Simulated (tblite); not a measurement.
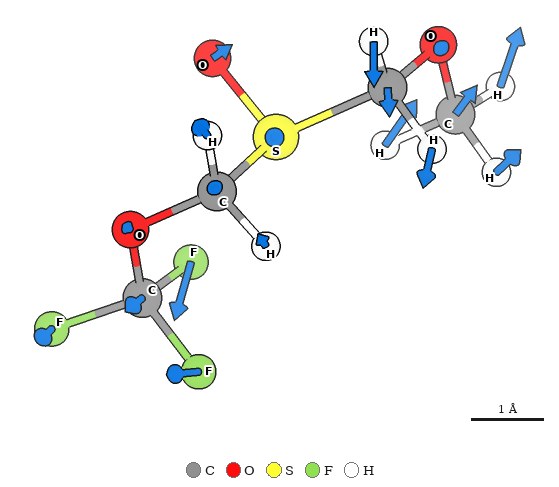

This is a relaxation of C4H7F3O3S. The starting structure is drawn; blue arrows show the displacements, at their true length. The two geometries are superimposed by the best rigid fit.

The picture is a ball-and-stick view, seen from a free direction.

Theory: tblite, GFN2-xTB geometry optimisation, gas phase. 

> What happened in the run?

An H atom moves most after the best rigid fit: 0.98 Å. By element the largest moves are H 0.98 Å, F 0.92 Å, C 0.53 Å, S 0.42 Å, O 0.36 Å. Near-neighbour distances that change, for instance: F–S 2.382 → 2.940 Å, C–S 1.812 → 1.908 Å, O–S 1.541 → 1.451 Å, C–S 1.807 → 1.892 Å. Bond angles that change, for instance: C–S–C 107.1° → 91.6°, O–C–H 112.3° → 105.1°, O–C–H 105.9° → 113.1°. Groups turn about C–S by about 20°. Over 147 geometry steps the energy falls by 1.464 eV. The run took 2 s on 1 thread of Arm Neoverse N1 (shared host).
